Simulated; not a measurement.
Geometry relaxation of Ti4Pb (part 1 of 2)

The run: geometry relaxation of Ti4Pb (P1, 10 atoms in the cell). Method and program: DFT PBE, scalar-relativistic, plane waves, PAW.

The structure was made by a generator, so it may or may not be a known phase. The run did not end well. Figures and captions count atoms from 1; the log counts them from 0 in places.

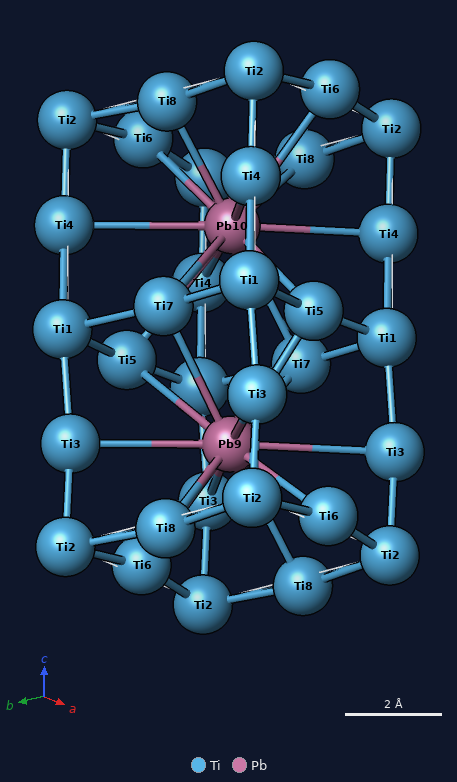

The input geometry (ball-and-stick view of the cell of the calculation, seen at an oblique angle; atoms are numbered from 1 in the order of the input).

Input:
```yaml
crystal:
  lattice:
    - [0.0779301152, 4.7809562114, -0.018463514]
    - [-0.0107189154, -0.018463514, 4.8683455777]
    - [9.5432377423, 0.1558602303, -0.0214378308]
  atoms:
    - { symbol: Ti, position: [-0.0442116849, -0.0047631266, 0.4988598977] }
    - { symbol: Ti, position: [-0.0237726503, -0.0103009913, -0.0085426053] }
    - { symbol: Ti, position: [0.0178262894, -0.0041128755, 0.2398102837] }
    - { symbol: Ti, position: [0.0345269708, 0.0465823303, 0.7595306712] }
    - { symbol: Ti, position: [0.4959489749, 0.0478824067, 0.5063600343] }
    - { symbol: Ti, position: [0.4894038871, -0.0400141157, 1.0146341821] }
    - { symbol: Ti, position: [-0.0222211002, 0.4701439325, 0.496139805] }
    - { symbol: Ti, position: [0.0440342097, 0.5039480066, 0.9883884961] }
    - { symbol: Pb, position: [0.4875096439, 0.486425517, 0.2433563676] }
    - { symbol: Pb, position: [0.5209554596, 0.5042089159, 0.7614628676] }
basis:
  ecutwfc: 420
kpoints:
  mp_grid: { grid: [6, 6, 4] }
hamiltonian:
  xc: pbe
scf:
  occupations: { method: gaussian, width: 0.2 }
  lower_state_search: "off"
output:
  forces: true
  stress: true
  eigenvalues: true
relax:
  adjacent_minimum: "off"
  f_tol: 0.025
  max_steps: 60
  cell: { stress_tol: 0.25 }
```

Run on 1 thread of Arm Neoverse V2, 24 GiB of memory available, shared host.

Launch command:
```bash
dft run input.yaml --threads 1 --pin off --max-ram 2560MiB --backend cpu --events-out ev --progress --plain --runs-dir out
```

Log:
```
Engine: dft, aarch64-unknown-linux-gnu
Pseudopotentials: kind: paw
Pseudopotential: Ti, paw, valence charge 12, recommended cutoff 420 eV (normal), Ti.paw
Pseudopotential: Pb, paw, valence charge 14, recommended cutoff 420 eV (normal), Pb.paw
Functional definition: PBE
  parameter kappa = 0.804
  parameter beta = 0.06672455060314922
  exchange = pbe_x(kappa = kappa, mu = beta*pi^2/3)
  correlation = pbe_c(beta = beta)
Crystal: 10 atoms, lattice volume = 222.059 Å³
Basis set: ecut = 420 eV, 4311 PW (Γ), exchange–correlation on 64×72×128 points (8 copies of the dense FFT grid, shifted against one another)
Bands: 75, of which v1, the nominal top of the filled ones, is band 62 counted from 1 (61 counted from 0)
Symmetry: 1 space group operations
Space group: P1 (ITA 1), of the structure as read, at distance tolerance 6.1e-5 Å
k-points: 76 of 144 (time reversal used)
Non-local potential: Ti, projectors of the file, l = 0: 3, l = 1: 2, l = 2: 3, l = 3: 1
Non-local potential: Pb, projectors of the file, l = 0: 2, l = 1: 2, l = 2: 2, l = 3: 2
PAW form: soft (Blöchl's): semilocal exchange-correlation on the pseudo side does not see the compensation charge
PAW one-centre angular grid: Ti, 590 points (default); XC on 64 Gauss nodes
PAW one-centre angular grid: Pb, 590 points (default); XC on 64 Gauss nodes
Initial density: superposition of atomic densities (neutral atoms: chi_scale 0, normalization atom), corrected by the library's trained network
Initial wavefunctions: pseudopotential atomic-orbital guess
Functional: x = pbe(κ = 0.804, μ = 0.2195149727645171), c = pbe(β = 0.06672455060314922)
SCF iter   1: F=—  HF=-43802.665525 eV  |F-HF|=—  |Δ(HF+E_count)|=         —  Δρ=7.09e-3  dr2=1.86e-1  ethr=1.77e-3  ⟨swp⟩=6.1  Hψ=23558  notcnv=0
preconditioner: auto → Kerker (q_TF=auto, 2.476 Å⁻¹)  [metal: Δε(μ)=0.004 eV  Ē_g=7.802 eV  σ=0.200 eV  W_gap=0.01  n_scr=54 (ndim 8)  ℏωp=19.3 eV  f_vac=0.000  D(μ)=17.35/eV (n_scr^D=194)]
SCF iter   2: F=—  HF=-43802.654322 eV  |F-HF|=—  |Δ(HF+E_count)|=   1.12e-2  Δρ=3.21e-3  dr2=2.86e-2  ethr=1.50e-4  ⟨swp⟩=1.7  Hψ=6837  notcnv=0
SCF iter   3: F=—  HF=-43802.652670 eV  |F-HF|=—  |Δ(HF+E_count)|=   1.65e-3  Δρ=1.18e-3  dr2=5.00e-3  ethr=2.31e-5  ⟨swp⟩=1.7  Hψ=6124  notcnv=0
SCF iter   4: F=—  HF=-43802.652489 eV  |F-HF|=—  |Δ(HF+E_count)|=   1.81e-4  Δρ=3.54e-4  dr2=4.15e-4  ethr=4.03e-6  ⟨swp⟩=2.0  Hψ=6838  notcnv=0
SCF iter   5: F=—  HF=-43802.652472 eV  |F-HF|=—  |Δ(HF+E_count)|=   1.63e-5  Δρ=9.20e-5  dr2=2.88e-5  ethr=3.35e-7  ⟨swp⟩=2.0  Hψ=7158  notcnv=0
SCF iter   6: F=—  HF=-43802.652538 eV  |F-HF|=—  |Δ(HF+E_count)|=   6.52e-5  Δρ=3.15e-5  dr2=3.20e-6  ethr=2.33e-8  ⟨swp⟩=2.0  Hψ=7304  notcnv=0
SCF iter   7: F=—  HF=-43802.652537 eV  |F-HF|=—  |Δ(HF+E_count)|=   1.94e-7  Δρ=1.15e-5  dr2=6.12e-7  ethr=2.58e-9  ⟨swp⟩=2.2  Hψ=8230  notcnv=0
SCF iter   8: F=-43802.652537 eV  HF=-43802.652537 eV  |F-HF|=7.81e-8  |Δ(HF+E_count)|=   3.84e-8  Δρ=5.48e-6  dr2=9.94e-8  ethr=8.06e-11  ⟨swp⟩=9.5  Hψ=24069  notcnv=0
SCF 1 converged in 8 iterations: F = -43802.652537 eV  dr2 = 9.94e-8
  greatest PAW one-centre occupation: 0.999 electrons in one spin orbital (limit 2), on the Ti atom at site 0 (counted from 0), in its partial waves of l = 0
relax step   1: F+E_penalty+E_count = -43802.65253726 eV  Δ(F+E_penalty+E_count) = +0.000e0 eV  max|allowed force component| = 7.171e-1 eV/Å  Δτ_max = 0.0000 Å  P = -3.031 GPa  Ω = 222.059 Å³  (8 SCF iters, dr2 threshold 1.00e-7 eV, accepted)
Crystal: 10 atoms, lattice volume = 208.522 Å³
Basis set: ecut = 420 eV, 4085 PW (Γ), exchange–correlation on 64×72×128 points (8 copies of the dense FFT grid, shifted against one another)
Initial density: handed on by an earlier stage of this run
Initial wavefunctions: those handed on with the density
iter 1 solved again at ethr=1.51e-3 eV; its pass at ethr=3.10e-3 eV (dr2=1.87e0 eV) is discarded
SCF iter   1: F=—  HF=-43803.290653 eV  |F-HF|=—  |Δ(HF+E_count)|=         —  Δρ=1.90e-2  dr2=1.91e0  ethr=1.51e-3  ⟨swp⟩=1.0  Hψ=28305  notcnv=0
preconditioner: auto → Kerker (q_TF=auto, 2.502 Å⁻¹)  [metal: Δε(μ)=0.003 eV  Ē_g=7.773 eV  σ=0.200 eV  W_gap=0.01  n_scr=54 (ndim 8)  ℏωp=19.9 eV  f_vac=0.000  D(μ)=16.25/eV (n_scr^D=176)]
SCF iter   2: F=—  HF=-43803.104529 eV  |F-HF|=—  |Δ(HF+E_count)|=   1.86e-1  Δρ=7.42e-3  dr2=3.69e-1  ethr=1.51e-3  ⟨swp⟩=2.0  Hψ=6587  notcnv=0  defer=1
SCF iter   3: F=—  HF=-43803.040975 eV  |F-HF|=—  |Δ(HF+E_count)|=   6.36e-2  Δρ=2.66e-3  dr2=4.36e-2  ethr=2.98e-4  ⟨swp⟩=2.0  Hψ=7043  notcnv=0  defer=3
SCF iter   4: F=—  HF=-43803.035109 eV  |F-HF|=—  |Δ(HF+E_count)|=   5.87e-3  Δρ=7.82e-4  dr2=2.09e-3  ethr=3.52e-5  ⟨swp⟩=2.0  Hψ=7324  notcnv=0  defer=3
SCF iter   5: F=—  HF=-43803.034980 eV  |F-HF|=—  |Δ(HF+E_count)|=   1.29e-4  Δρ=2.57e-4  dr2=2.53e-4  ethr=1.69e-6  ⟨swp⟩=2.0  Hψ=7293  notcnv=0  defer=3
SCF iter   6: F=—  HF=-43803.035085 eV  |F-HF|=—  |Δ(HF+E_count)|=   1.05e-4  Δρ=9.91e-5  dr2=4.21e-5  ethr=2.04e-7  ⟨swp⟩=2.0  Hψ=7139  notcnv=0  defer=3
SCF iter   7: F=—  HF=-43803.035082 eV  |F-HF|=—  |Δ(HF+E_count)|=   2.77e-6  Δρ=3.10e-5  dr2=4.13e-6  ethr=3.40e-8  ⟨swp⟩=2.0  Hψ=7075  notcnv=0  defer=3
SCF iter   8: F=-43803.035082 eV  HF=-43803.035082 eV  |F-HF|=3.07e-7  |Δ(HF+E_count)|=   2.59e-7  Δρ=9.79e-6  dr2=4.10e-7  ethr=8.06e-10  ⟨swp⟩=10.9  Hψ=27084  notcnv=0
SCF 2 converged in 8 iterations: F = -43803.035082 eV  dr2 = 4.10e-7
relax step   2: F+E_penalty+E_count = -43803.03508172 eV  Δ(F+E_penalty+E_count) = -3.825e-1 eV  max|allowed force component| = 7.503e-1 eV/Å  Δτ_max = 0.1272 Å  P = +0.250 GPa  Ω = 208.522 Å³  energy of the carried Pulay correction = +1.709e-3 eV  (8 SCF iters, dr2 threshold 1.00e-6 eV, accepted)
Crystal: 10 atoms, lattice volume = 202.223 Å³
Basis set: ecut = 420 eV, 3935 PW (Γ), exchange–correlation on 64×72×128 points (8 copies of the dense FFT grid, shifted against one another)
SCF iter   1: F=—  HF=-43803.725643 eV  |F-HF|=—  |Δ(HF+E_count)|=         —  Δρ=2.22e-2  dr2=4.04e0  ethr=3.10e-3  ⟨swp⟩=9.2  Hψ=25183  notcnv=0
preconditioner: auto → Kerker (q_TF=auto, 2.515 Å⁻¹)  [metal: Δε(μ)=0.005 eV  Ē_g=7.902 eV  σ=0.200 eV  W_gap=0.01  n_scr=54 (ndim 8)  ℏωp=20.2 eV  f_vac=0.000  D(μ)=14.65/eV (n_scr^D=154)]
SCF iter   2: F=—  HF=-43803.489091 eV  |F-HF|=—  |Δ(HF+E_count)|=   2.37e-1  Δρ=1.03e-2  dr2=1.07e0  ethr=3.10e-3  ⟨swp⟩=1.8  Hψ=6834  notcnv=0  defer=41
SCF iter   3: F=—  HF=-43803.390530 eV  |F-HF|=—  |Δ(HF+E_count)|=   9.86e-2  Δρ=2.49e-3  dr2=4.10e-2  ethr=8.64e-4  ⟨swp⟩=1.6  Hψ=5723  notcnv=0  defer=41
SCF iter   4: F=—  HF=-43803.387448 eV  |F-HF|=—  |Δ(HF+E_count)|=   3.08e-3  Δρ=1.09e-3  dr2=7.22e-3  ethr=3.30e-5  ⟨swp⟩=2.0  Hψ=7370  notcnv=0  defer=57
SCF iter   5: F=—  HF=-43803.386705 eV  |F-HF|=—  |Δ(HF+E_count)|=   7.43e-4  Δρ=3.79e-4  dr2=1.01e-3  ethr=5.82e-6  ⟨swp⟩=2.0  Hψ=6917  notcnv=0  defer=57
SCF iter   6: F=—  HF=-43803.386599 eV  |F-HF|=—  |Δ(HF+E_count)|=   1.07e-4  Δρ=1.97e-4  dr2=1.31e-4  ethr=8.18e-7  ⟨swp⟩=2.0  Hψ=7094  notcnv=0  defer=57
SCF iter   7: F=—  HF=-43803.386754 eV  |F-HF|=—  |Δ(HF+E_count)|=   1.55e-4  Δρ=5.82e-5  dr2=9.89e-6  ethr=1.05e-7  ⟨swp⟩=2.0  Hψ=7145  notcnv=0  defer=106
SCF iter   8: F=-43803.386753 eV  HF=-43803.386753 eV  |F-HF|=5.10e-7  |Δ(HF+E_count)|=   6.33e-7  Δρ=1.79e-5  dr2=9.06e-7  ethr=8.06e-10  ⟨swp⟩=11.6  Hψ=28854  notcnv=0
SCF 3 converged in 8 iterations: F = -43803.386753 eV  dr2 = 9.06e-7
  greatest PAW one-centre occupation: 0.999 electrons in one spin orbital (limit 2), on the Ti atom at site 2 (counted from 0), in its partial waves of l = 0
relax step   3: F+E_penalty+E_count = -43803.38675277 eV  Δ(F+E_penalty+E_count) = -3.517e-1 eV  max|allowed force component| = 8.440e-1 eV/Å  Δτ_max = 0.1989 Å  P = +2.111 GPa  Ω = 202.223 Å³  energy of the carried Pulay correction = +2.541e-3 eV  (8 SCF iters, dr2 threshold 1.00e-6 eV, accepted)
Crystal: 10 atoms, lattice volume = 201.751 Å³
Basis set: ecut = 420 eV, 3947 PW (Γ), exchange–correlation on 64×72×128 points (8 copies of the dense FFT grid, shifted against one another)
SCF iter   1: F=—  HF=-43804.333573 eV  |F-HF|=—  |Δ(HF+E_count)|=         —  Δρ=2.46e-2  dr2=4.03e0  ethr=3.10e-3  ⟨swp⟩=9.0  Hψ=21752  notcnv=0
preconditioner: auto → Kerker (q_TF=auto, 2.516 Å⁻¹)  [metal: Δε(μ)=0.001 eV  Ē_g=8.028 eV  σ=0.200 eV  W_gap=0.00  n_scr=54 (ndim 8)  ℏωp=20.3 eV  f_vac=0.000  D(μ)=12.82/eV (n_scr^D=146)]
SCF iter   2: F=—  HF=-43804.088966 eV  |F-HF|=—  |Δ(HF+E_count)|=   2.45e-1  Δρ=9.88e-3  dr2=9.42e-1  ethr=3.10e-3  ⟨swp⟩=2.0  Hψ=7156  notcnv=0  defer=70
SCF iter   3: F=—  HF=-43804.010234 eV  |F-HF|=—  |Δ(HF+E_count)|=   7.87e-2  Δρ=2.67e-3  dr2=6.66e-2  ethr=7.60e-4  ⟨swp⟩=1.3  Hψ=5637  notcnv=0  defer=70
SCF iter   4: F=—  HF=-43804.004107 eV  |F-HF|=—  |Δ(HF+E_count)|=   6.13e-3  Δρ=1.12e-3  dr2=9.17e-3  ethr=5.37e-5  ⟨swp⟩=2.0  Hψ=6896  notcnv=0  defer=70
SCF iter   5: F=—  HF=-43804.002951 eV  |F-HF|=—  |Δ(HF+E_count)|=   1.16e-3  Δρ=3.82e-4  dr2=1.12e-3  ethr=7.40e-6  ⟨swp⟩=2.0  Hψ=7057  notcnv=0  defer=72
SCF iter   6: F=—  HF=-43804.002813 eV  |F-HF|=—  |Δ(HF+E_count)|=   1.38e-4  Δρ=1.12e-4  dr2=5.38e-5  ethr=9.05e-7  ⟨swp⟩=2.0  Hψ=7066  notcnv=0  defer=72
SCF iter   7: F=—  HF=-43804.002986 eV  |F-HF|=—  |Δ(HF+E_count)|=   1.73e-4  Δρ=3.80e-5  dr2=4.64e-6  ethr=4.33e-8  ⟨swp⟩=2.0  Hψ=7478  notcnv=0  defer=110
```

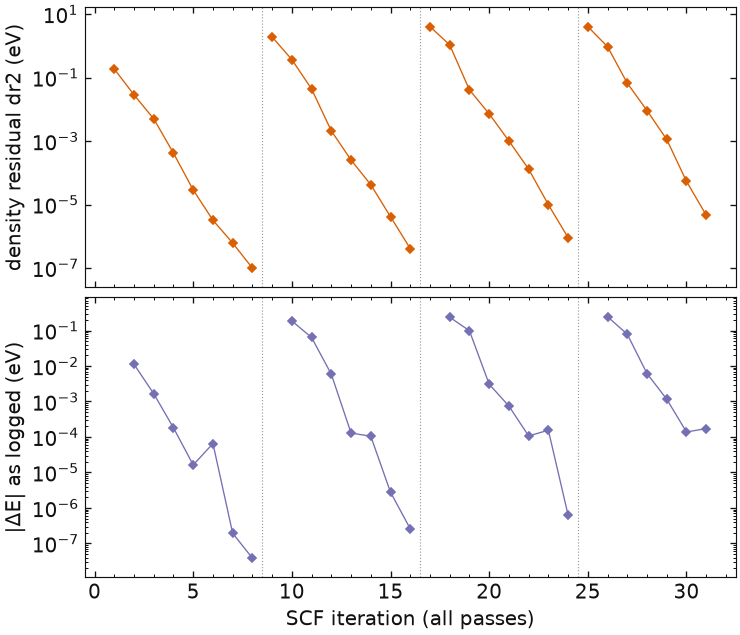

Convergence of the self-consistent field: density residual dr2 and size of the energy change against the SCF iteration. Dotted lines part the SCF passes that the log prints in full.

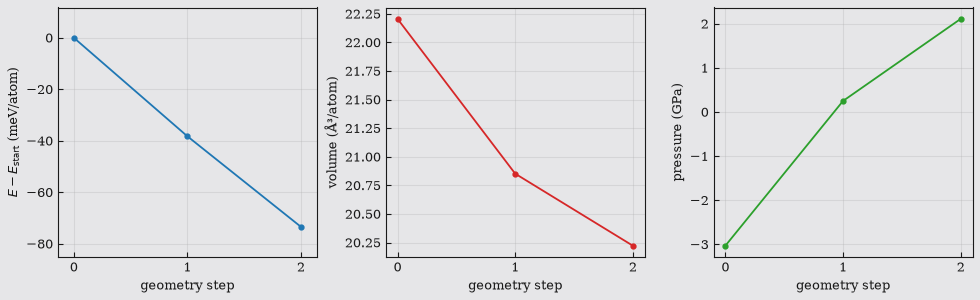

Progress of the relaxation, step by step (the first geometry is step 0 here and step 1 in the log).

The PBE cell relaxation behind this (10 atoms in its input) was stopped at its time limit after 8.8 min of wall time on one thread of Arm Neoverse V2. The machine was shared, and the program was a development build.
